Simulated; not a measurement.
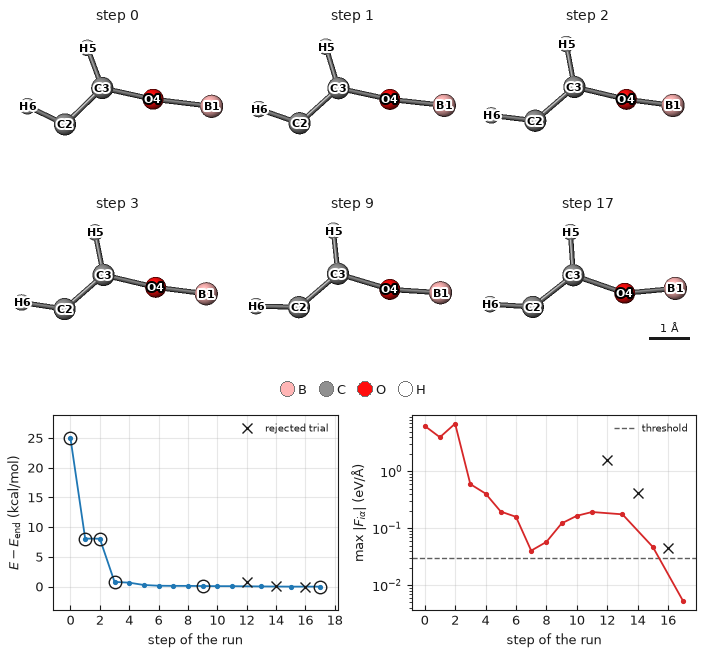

Frames of a relaxation of C$_{2}$H$_{2}$BO (multiplicity 2), marked on the history of the run. A ball-and-stick model, seen face on.



These are results of UKS PBE-D4/def2-SVP, not measurements. Set-up: force threshold 0.03 eV/Å; at most 250 steps.

**Describe the path.**

H5 moves most after the best rigid fit: 0.35 Å. By element the largest moves are H 0.35 Å, B 0.22 Å, O 0.16 Å, C 0.15 Å. Some distances before and after: B1–O4 1.500 → 1.298 Å, C3–O4 1.324 → 1.383 Å, C2–H6 1.060 → 1.094 Å, C2–C3 1.337 → 1.319 Å. Among the angles between lasting bonds that change: C3–C2–H6 109.8° → 138.2°, B1–O4–C3 174.5° → 155.0°, C2–C3–H5 114.4° → 124.7°. The energy falls by 24.9 kcal/mol in 14 accepted moves (17 points after the start). The largest force component goes from 6.3 to 0.0052 eV/Å. The line search rejected the trial steps at points 12, 14, 16 of the run, counted from 0. From step 0 to 1: H6 moves most (0.12 Å), energy −16.9 kcal/mol. From step 1 to 2: H6 moves most (0.17 Å), energy −0.01 kcal/mol. From step 2 to 3: B1 moves most (0.08 Å), energy −7.27 kcal/mol. From step 3 to 9: H atoms move most (0.10 Å), energy −0.70 kcal/mol. From step 9 to 17: B1 moves most (0.12 Å), energy −0.10 kcal/mol.

| step | E − E(0), kcal/mol | largest force component, eV/Å | note |
| --- | --- | --- | --- |
| 0 | 0.00 | 6.2933 |  |
| 1 | -16.86 | 3.9741 |  |
| 2 | -16.87 | 6.8883 |  |
| 3 | -24.14 | 0.5977 |  |
| 4 | -24.27 | 0.4081 |  |
| 5 | -24.66 | 0.1972 |  |
| 6 | -24.79 | 0.1594 |  |
| 7 | -24.81 | 0.0406 |  |
| 8 | -24.81 | 0.0578 |  |
| 9 | -24.84 | 0.1222 |  |
| 10 | -24.86 | 0.1662 |  |
| 11 | -24.86 | 0.1937 |  |
| 12 | -24.07 | 1.5735 | rejected |
| 13 | -24.90 | 0.1763 |  |
| 14 | -24.86 | 0.4126 | rejected |
| 15 | -24.93 | 0.0471 |  |
| 16 | -24.93 | 0.0452 | rejected |
| 17 | -24.93 | 0.0052 |  |

Timing: the run behind this (6 atoms in its input) needed 9.5 s of wall time on 2 threads of AMD EPYC 9B45. The command was `dft run in.yaml --threads 2 --pin off --events-out ev --progress --plain --max-ram 4352MiB`. The host was shared, so the time is rough. The program was a development build.
